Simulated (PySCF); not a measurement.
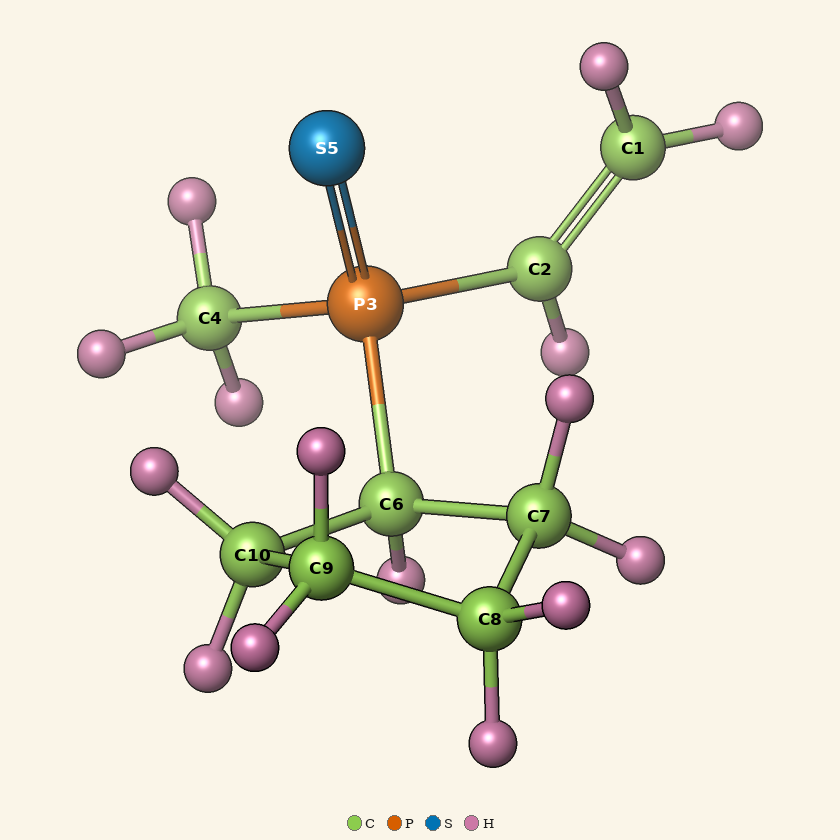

Depth is shown by fading: the farther an atom, the more it takes the colour of the background. Computed geometry: PBE0-D3(BJ)/def2-SVP optimisation. No frequency run is at hand to confirm it as a minimum.

Question: How is the 5-membered ring C6–C7–C8–C9–C10 puckered?

Answer: It is between envelope and twist. The Cremer–Pople amplitude Q is 0.41 Å.

Question: Give the torsion angles round the ring, beginning with the bond from its second to its third atom.

Answer: −37°, 43°, −32°, 9°, 17°.

The PBE0-D3(BJ)/def2-SVP geometry optimisation behind this (25 atoms in its input) took 6.8 min of wall time on one thread of Arm Neoverse V1, with a peak memory of 1 GiB. The host was shared with other jobs, which can slow a run.
